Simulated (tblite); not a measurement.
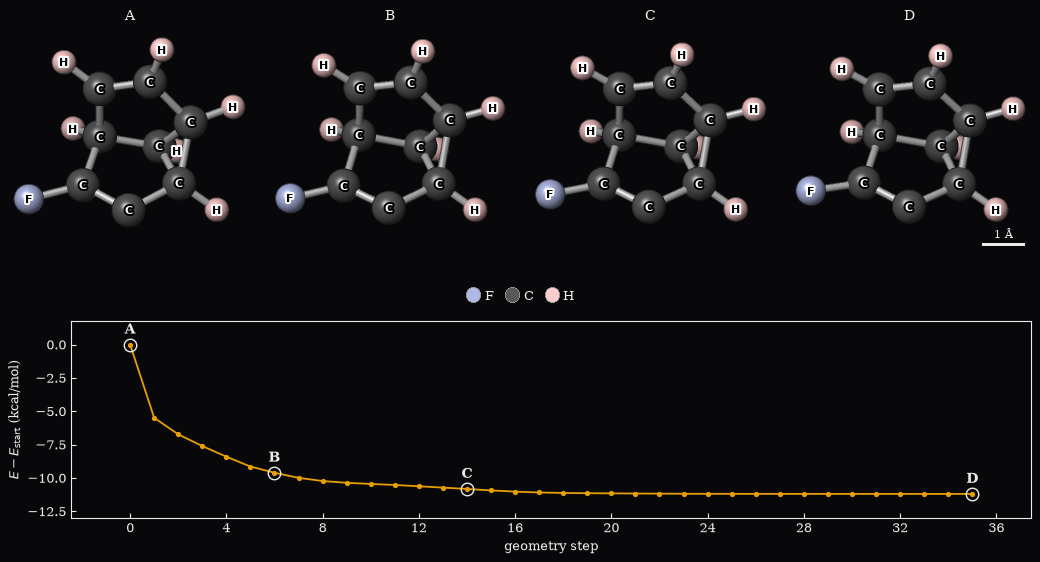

Frames of a relaxation of C$_{8}$H$_{6}$F (multiplicity 2), marked on the history of the run. Style: ball-and-stick. Shown at a tilt.

Computed with GFN2-xTB geometry optimisation, gas phase in tblite 0.8.0. 

### Describe the path.

The energy falls by 11.2 kcal/mol in 35 geometry steps. The F atom moves most after the best rigid fit: 0.28 Å. By element the largest moves are F 0.28 Å, H 0.17 Å, C 0.11 Å. Some distances before and after: C–C 1.472 → 1.535 Å, C–C 1.494 → 1.546 Å, C–H 1.131 → 1.079 Å, C–H 1.112 → 1.080 Å. Bond angles that change, for instance: C–C–H 115.4° → 122.5°, C–C–C 104.0° → 97.4°, C–C–C 125.9° → 119.7°. From step 0 to 6: an H atom moves most (0.12 Å), energy −9.60 kcal/mol. From step 6 to 14: the F atom moves most (0.12 Å), energy −1.22 kcal/mol. From step 14 to 35: the F atom moves most (0.12 Å), energy −0.37 kcal/mol.

| step | E − E(0), kcal/mol |
| --- | --- |
| 0 | 0.00 |
| 1 | -5.48 |
| 2 | -6.73 |
| 3 | -7.60 |
| 4 | -8.40 |
| 5 | -9.14 |
| 6 | -9.60 |
| 7 | -9.99 |
| 8 | -10.22 |
| 9 | -10.36 |
| 10 | -10.44 |
| 11 | -10.52 |
| 13 | -10.72 |
| 14 | -10.82 |
| 15 | -10.93 |
| 17 | -11.08 |
| 18 | -11.12 |
| 19 | -11.14 |
| 21 | -11.16 |
| 22 | -11.17 |
| 23 | -11.18 |
| 24 | -11.18 |
| 26 | -11.19 |
| 27 | -11.19 |
| 28 | -11.19 |
| 30 | -11.19 |
| 31 | -11.19 |
| 32 | -11.19 |
| 34 | -11.19 |
| 35 | -11.19 |

The GFN2-xTB geometry optimisation behind this (15 atoms in its input) needed 0.17 s of wall time on one thread of Arm Neoverse V2, with a peak memory of 0.18 GiB. The host was shared with other jobs.
